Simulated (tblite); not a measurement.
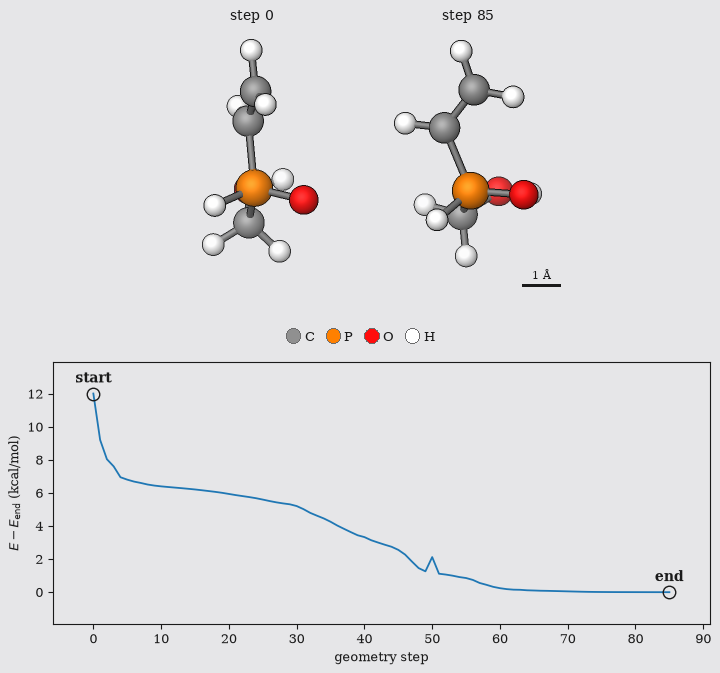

First and last geometry of a relaxation of C3H7O2P, with the history of the run. Style: ball-and-stick. Shown from a free direction.

Computed with GFN2-xTB geometry optimisation, gas phase in tblite. 

Question: What do the curves and the structures tell?

Answer: It converged. The energy falls by 12.0 kcal/mol in 85 geometry steps. The atom that moves furthest after the best rigid fit is an H atom (1.72 Å). By element the largest moves are H 1.72 Å, O 0.91 Å, C 0.66 Å, P 0.09 Å. Some distances before and after: C–P 1.813 → 1.855 Å, O–P 1.503 → 1.466 Å, C–H 1.106 → 1.078 Å, C–C 1.343 → 1.323 Å. Among the angles between lasting bonds that change: O–P–H 108.2° → 114.8°, C–C–H 116.7° → 123.0°, C–C–H 125.2° → 119.7°. Among other motions, groups turn about C–P by about 65°, C–P by about 55°, C–O by about 35°. The run took 0.33 s on 1 thread of Arm Neoverse V2, on a shared host.
